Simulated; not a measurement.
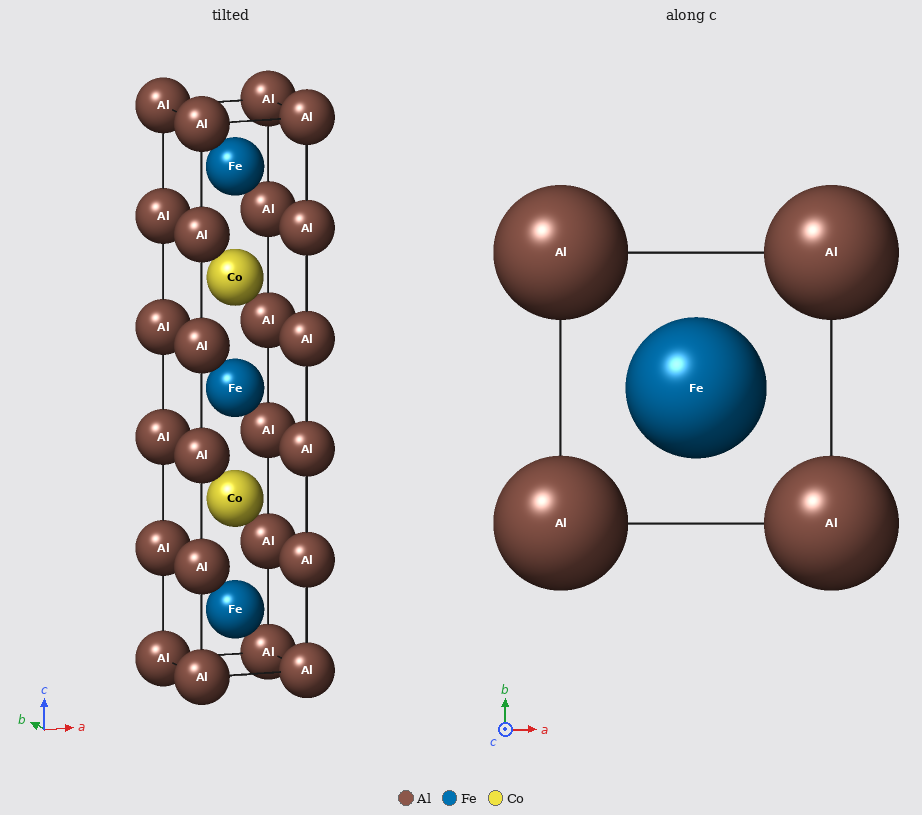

Structure drawing (spheres-only), viewed slightly off an axis and along the c axis. The frame is the conventional unit cell; atoms at its boundary are shown with their periodic copies. Cell: a = 2.86 Å, b = 2.86 Å, c = 14.36 Å, α = 90.00°, β = 90.00°, γ = 90.00°.

The model was built from a structure type filled with these elements by a generator (whether the compound takes this form wasn't checked). Earlier steps of the study may have refined or changed the cell and positions. An electronic-structure calculation with the program was run on it.

Q: Summary of the structure:

A: It has the composition Al$_{5}$Fe$_{3}$Co$_{2}$. Its lattice is primitive tetragonal, its space group P4/mmm (No. 123). There are 10 atoms in the cell: 5 Al, 3 Fe, 2 Co. Fe sits among eight Al in a cubic arrangement at about 2.5 Å. The Co atoms are each bonded to eight Al in a cubic arrangement at about 2.5 Å. Al takes three kinds of site: 1a with eight Fe in a cubic arrangement at about 2.5 Å; 2g with four Fe and four Co in a cubic arrangement (about 2.5 Å to Fe, 2.5 Å to Co); 2g with four Fe and four Co in a cubic arrangement (about 2.5 Å to Fe, 2.5 Å to Co). Not all metal-metal contacts are counted.

The calculation: unnamed code, DFT PBE, scalar-relativistic, plane waves, PAW, with a basis cut at 420 eV, 14×14×4 k-mesh, Gaussian smearing of 0.1 eV, collinear spins.

Q: Which atoms carry magnetic moments in this run, and how do they order?

A: The state reached is ferrimagnetic. Sizes: Fe 0.5 to 0.7 μB; net moment 0.7 μB in the run's cell of 10 atoms.

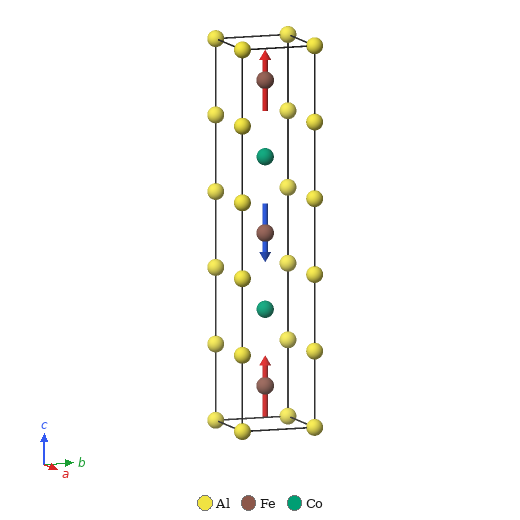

Site moments above 0.25 μB as arrows, small induced ones on non-metal atoms left out (red along the largest or up, blue against, purple across). The run's cell of 10 atoms is drawn.

Q: Metal or not?

A: A metal: bands cross the Fermi level.

Q: How are the electrons shared out in a Bader analysis?

A: Al +1.76 e; Fe -1.79 to -1.74 e; Co -1.76 e.

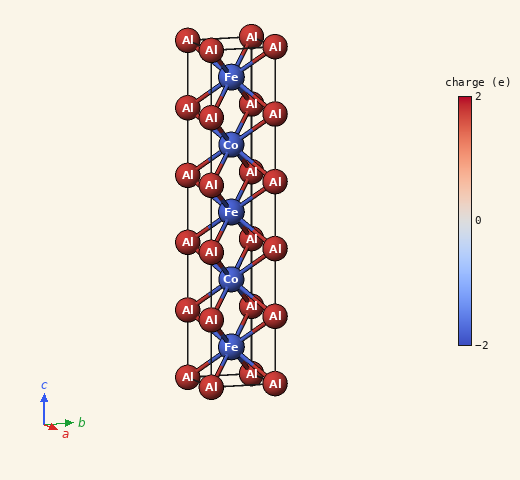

The atoms coloured by those charges. The run's cell of 10 atoms is drawn.

Q: Does this geometry sit at a stationary point of the energy?

A: Yes. All forces vanish to within 0.01 eV/Å. The pressure is 0.0 GPa, close to zero.

The PBE single point behind this (10 atoms in its input) took 3.9 min of wall time on 4 threads of Intel Xeon Platinum 8259CL (Skylake/Cascade Lake), with a peak memory of 4.8 GiB. Launch command: `dft run input.yaml --threads 4 --pin off --max-ram 8192MiB --backend cpu --events-out ev --progress --plain --runs-dir out`. The host was shared, so the time is rough. The program was a development build.
